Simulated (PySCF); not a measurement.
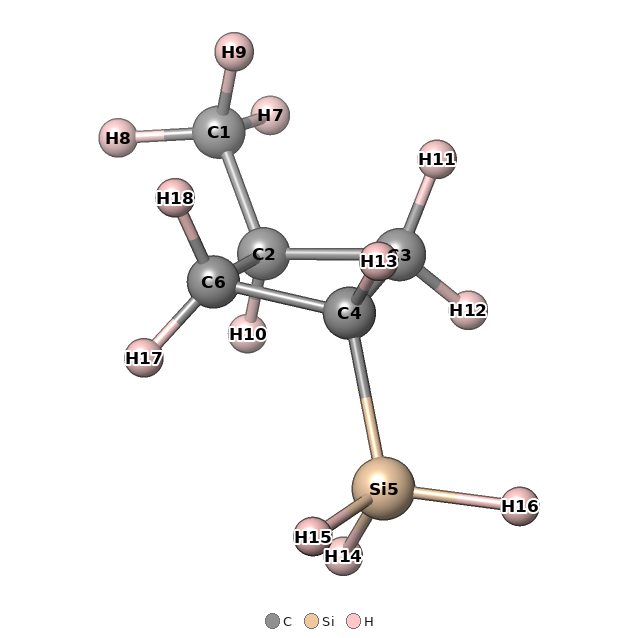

Depth is shown by fading: the farther an atom, the more it takes the colour of the background. The computed structure is the end point of a GFN2-xTB optimisation. No frequency run is at hand to confirm it as a minimum.

How is the 4-membered ring C2–C3–C4–C6 puckered?

It is puckered (butterfly). The Cremer–Pople amplitude Q is 0.17 Å.

Give the torsion angles round the ring, beginning with the bond from its second to its third atom.

−12°, 12°, −13°, 13°.

Cost: the TDDFT CAM-B3LYP/def2-SVPD run behind this (18 atoms in its input) took 85 s on one thread of Arm Neoverse N1, with a peak memory of 1 GiB. The host was shared with other jobs.
